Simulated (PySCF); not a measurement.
# Excited-state calculation, with input and output: C2H4F2O

C2H4F2O (2,2-difluoroethanol), computed with TDDFT OLYP/pcJ-1, vertical, gas phase, core orbitals frozen in the response (PySCF 2.14.0).

The geometry comes from this level: GFN2-xTB. It belongs to a series of runs on one base structure; here: OLYP/pcJ-1; 1 states; damp 0.3.

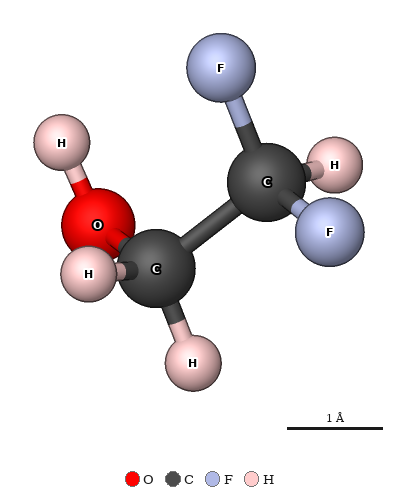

*The structure as given in the input (ball-and-stick view, seen at a tilt).*

Input
```
{"job": {"kind": "uv", "xc": "OLYP", "basis": "pcJ-1", "nstates": 1, "ntriplets": 5, "tda": false, "scf": {"damp": 0.3}}, "charge": 0, "multiplicity": 1}
O     -1.446034     0.720895    -0.016705
C     -0.594561    -0.386736    -0.022235
C      0.865409     0.032742    -0.214957
F      1.304183     0.693503     0.889148
F      1.660664    -1.050542    -0.356857
H     -1.229359     1.285165     0.736037
H     -0.668799    -0.969585     0.905710
H     -0.892009    -1.014358    -0.864731
H      1.014067     0.694910    -1.080589
```

The first line tells a small driver script what to run in PySCF; the rest is the geometry in Å.

Command:
```bash
OMP_NUM_THREADS=1 python <driver script> task.json out
```

What the program printed
```
damping 0.30 in the first 6 cycles
final grid: 78320 points
cycle   1  E = -353.2813920082  dE =  5.660e-01  |g| = 9.421e-01  |ddm| = 2.285e+00
cycle   2  E = -353.2915746314  dE = -1.018e-02  |g| = 9.153e-01  |ddm| = 1.086e+00
cycle   3  E = -353.2939143753  dE = -2.340e-03  |g| = 9.047e-01  |ddm| = 1.001e+00
cycle   4  E = -353.2798167454  dE =  1.410e-02  |g| = 9.355e-01  |ddm| = 1.024e+00
cycle   5  E = -353.2773342585  dE =  2.482e-03  |g| = 9.540e-01  |ddm| = 1.047e+00
cycle   6  E = -352.7771100776  dE =  5.002e-01  |g| = 1.929e+00  |ddm| = 1.885e+00
cycle   7  E = -351.7125117238  dE =  1.065e+00  |g| = 3.273e+00  |ddm| = 2.769e+00
cycle   8  E = -353.4145579746  dE = -1.702e+00  |g| = 2.084e-01  |ddm| = 1.432e+00
cycle   9  E = -353.4231475337  dE = -8.590e-03  |g| = 5.981e-02  |ddm| = 2.256e-01
cycle  10  E = -353.4238162396  dE = -6.687e-04  |g| = 2.133e-02  |ddm| = 6.349e-02
cycle  11  E = -353.4238760430  dE = -5.980e-05  |g| = 7.739e-03  |ddm| = 1.685e-02
cycle  12  E = -353.4238848395  dE = -8.797e-06  |g| = 1.689e-03  |ddm| = 5.474e-03
cycle  13  E = -353.4238853568  dE = -5.173e-07  |g| = 3.162e-04  |ddm| = 1.473e-03
cycle  14  E = -353.4238853704  dE = -1.358e-08  |g| = 1.806e-04  |ddm| = 3.564e-04
cycle  15  E = -353.4238853763  dE = -5.890e-09  |g| = 3.398e-05  |ddm| = 1.416e-04
cycle  16  E = -353.4238853765  dE = -1.695e-10  |g| = 1.036e-05  |ddm| = 2.305e-05
converged SCF energy = -353.4238853765

Static polarisability (au): isotropic 28.350, principal 26.903 28.153 29.996

Singlet excitations
state   eV       nm        f      main configurations
  1   7.0088    176.9   0.00234   H->L 1.00

Triplet excitations (Tamm-Dancoff, eV): 6.6008 7.5285 7.7833 8.0382 8.1718
```

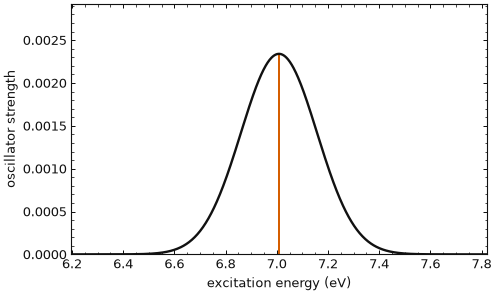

*Computed excitations as sticks (degenerate states added up, dark ones marked on the axis), with a Gaussian envelope of 0.35 eV full width at half maximum, scaled to the tallest.*

Of the 1 states the lowest lies at 7.01 eV (f = 0.002); the strongest line is at 7.01 eV, or 177 nm (f = 0.002).

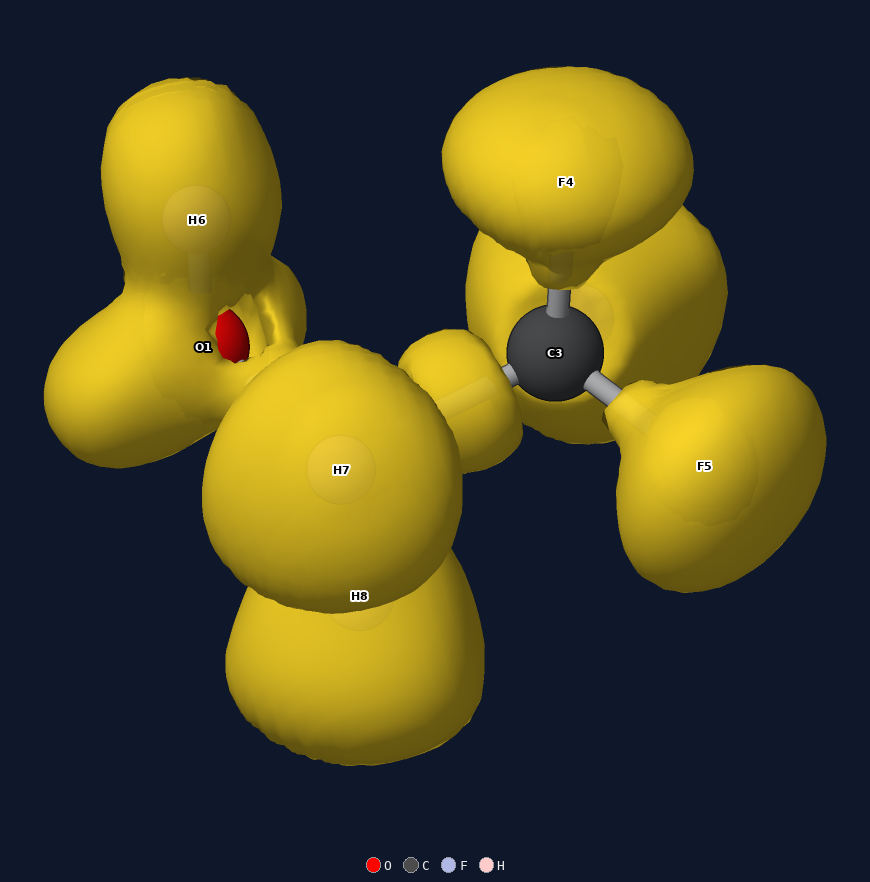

*Isosurface of the ELF at 0.75 (yellow), seen face on. Only the valence region is drawn (cores and ρ < 0.01 e/Å³ removed).*

Values along the shortest contacts: C–F (1.35 Å): the ELF peaks at about 0.85 between the atoms, which marks a polar covalent bond.

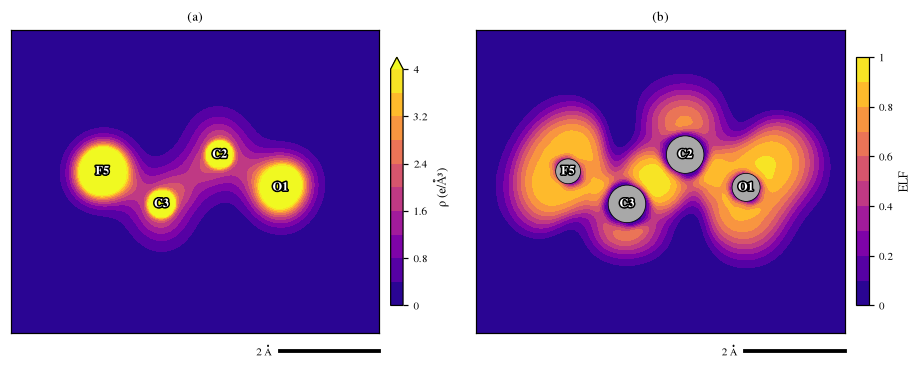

*(a) total electron density; (b) ELF on the plane of atoms C2, C3 and F5. Grey discs, where drawn, cover atomic cores.*

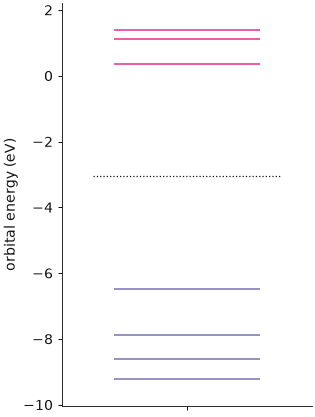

*Orbital energies near the frontier; the dotted line parts filled from empty levels, and levels within 0.02 eV of each other stand side by side.*

Highest filled −6.47 eV, lowest empty 0.35 eV, 6.82 eV apart.

Results in brief

- outcome: converged
- total energy: −353.423885 hartree
- HOMO: −6.47 eV
- LUMO: 0.35 eV
- dipole moment: 0.61 D
- mean polarisability: 28.35 a.u.
- lowest singlet excitation: 7.01 eV
- hardware: 1 CPU thread, shared host
- wall time: 17 s
- peak memory: 0.49 GiB

Remarks

Settings chosen away from the usual ones: OLYP/pcJ-1; 1 states; damp 0.3.

Hardware: one thread of Arm Neoverse V1. The machine was shared with other jobs.
